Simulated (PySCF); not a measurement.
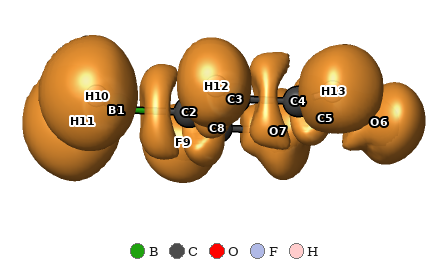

Figure 1: C5H4BFO2 (SMILES Bc1ccc(=O)oc1F). Isosurface of the electron localisation function at 0.75 (orange), seen from one side. Only the valence region is drawn (cores and ρ < 0.01 e/Å³ removed).

Geometry: GFN2-xTB.

Computed with CAM-B3LYP/def2-SVPD, SCF density, gas phase in PySCF 2.14.0.

| atom | x (Å) | y (Å) | z (Å) |
| --- | --- | --- | --- |
| B | 2.2506 | 0.5231 | -0.2451 |
| C | 0.7777 | 0.0999 | -0.0804 |
| C | -0.3167 | 1.0328 | -0.0309 |
| C | -1.5980 | 0.6314 | 0.1138 |
| C | -1.9477 | -0.7619 | 0.2272 |
| O | -3.0329 | -1.2481 | 0.3583 |
| O | -0.8462 | -1.6426 | 0.1742 |
| C | 0.3796 | -1.2016 | 0.0322 |
| F | 1.2396 | -2.2127 | 0.0090 |
| H | 2.5029 | 1.6587 | -0.3336 |
| H | 3.0888 | -0.2860 | -0.2795 |
| H | -0.0799 | 2.0827 | -0.1144 |
| H | -2.4222 | 1.3248 | 0.1514 |

Q: Where are the electrons localised?

A: The surface consists of one region between bonded B–C atoms (shared pairs), four regions between bonded C–C atoms (shared pairs), four regions around hydrogen nuclei, one region on F in which the atom's valence shell and bonds are merged and two regions on O in which the atom's valence shell and bonds are merged.

Values along some short contacts:
C–O (1.20 Å): the ELF peaks at about 0.90 between the atoms: a short, multiple covalent bond. C–F (1.33 Å): the ELF peaks at about 0.85 between the atoms: a polar covalent bond.

Timing: the TDDFT CAM-B3LYP/def2-SVPD run behind this (13 atoms in its input) took 2 min of wall time on one thread of Intel Xeon at 2.5 GHz, with a peak memory of 1 GiB. The host was shared with other jobs.
